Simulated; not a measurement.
```xyz
7
charge 1, multiplicity 1
C    -1.0378    1.1481   -0.2459
C    -0.1489    0.2306   -0.2510
O     0.6981   -0.6220   -0.3269
S     1.2270   -1.5918    1.0594
H    -0.7517    2.1807   -0.0506
H    -2.0792    0.8968   -0.4423
H     2.0925   -2.2423    0.2573
```

Work out the structure from the coordinates.

It has 7 atoms: 2 carbon, 3 hydrogen, 1 oxygen and 1 sulfur (C₂H₃OS⁺). This geometry has Cs symmetry. Coordination: 1 C trigonal planar; 1 C linear; 1 O bent; 1 S bent.

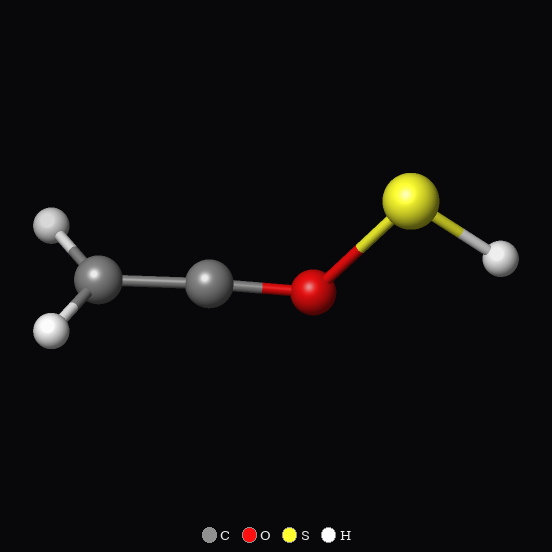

(Drawn from a calculation with the program.)

The PBE-D4/def2-TZVPP run behind this (7 atoms in its input) needed 1.4 s of wall time on 2 threads of Intel Xeon Platinum 8488C. The host was shared, and the program was a development build.
